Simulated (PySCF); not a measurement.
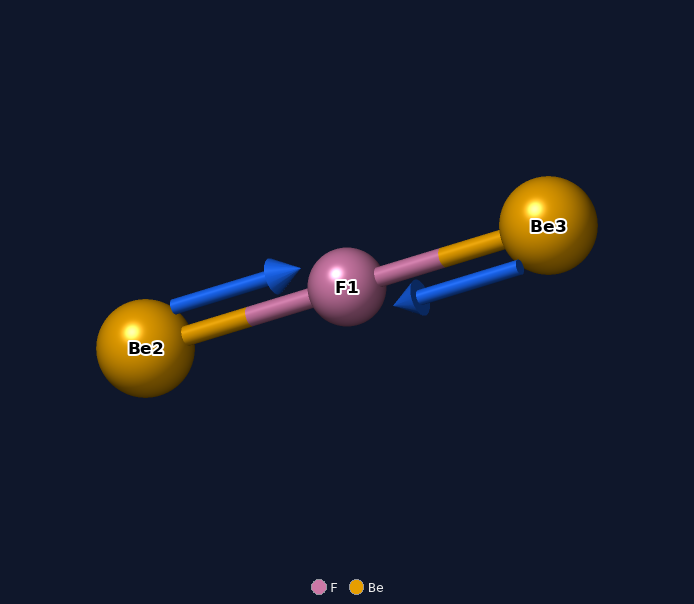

The arrows show one normal mode. Charge +1, triplet. Harmonic vibrations computed with UKS-based PBE0, F def2-TZVP, Be def2-TZVP; non-relativistic; density fitting (PySCF 2.14.0) at a stationary point of the same level.

Question: Describe the motion.

Answer: Mostly in-phase stretching of 2 Be–F bonds.

Question: At what wavenumber does it lie?

Answer: 719 cm⁻¹, symmetry σg+ in D∞h, infrared intensity 0.0 km/mol; it is mode 3 of 4 counted from the lowest.

The spin state was imposed, and no run here compares it with a lower spin, which may lie lower.

Time and hardware: the PySCF run behind this (3 atoms in its input) took 7.7 s of wall time on 4 threads (processor not recorded).
